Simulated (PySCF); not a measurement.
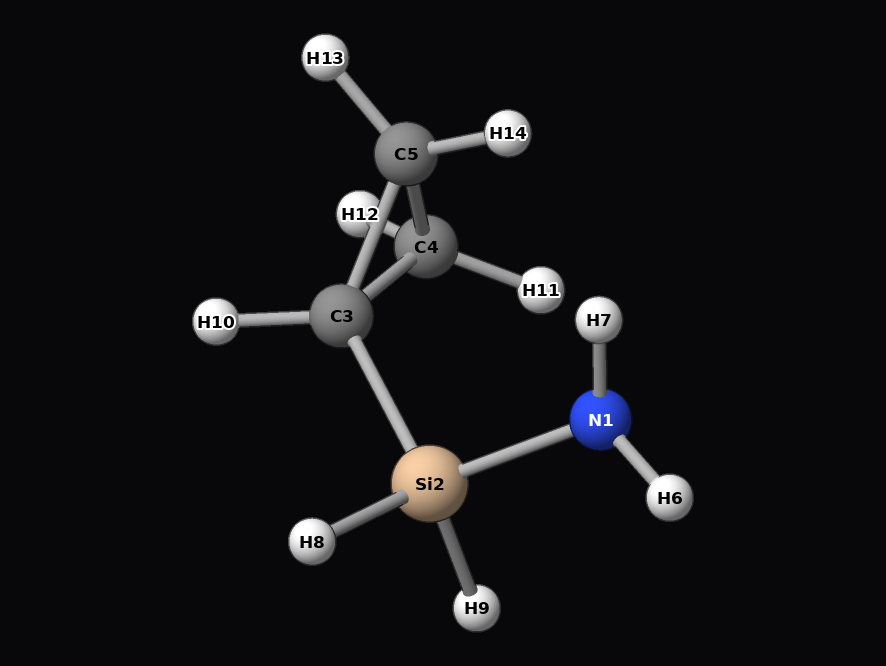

The questions are on isotropic NMR shieldings of the C atoms. Geometry: an image of a reaction path computed with GFN2-xTB, not a minimum. Properties computed with GIAO PBE0/pcSseg-1 NMR shielding, non-relativistic, gas phase (PySCF 2.14.0).

Give the isotropic NMR shieldings of the C atoms atom by atom.

| atom | σ (ppm) |
| --- | --- |
| C3 | 193.0 |
| C4 | 183.0 |
| C5 | 184.8 |

Cost: the PBE0/pcSseg-1 NMR shielding run behind this (14 atoms in its input) took 7.6 s of wall time on one thread of Intel Xeon 6975P-C, with a peak memory of 0.69 GiB. The host was shared with other jobs, which can slow a run.
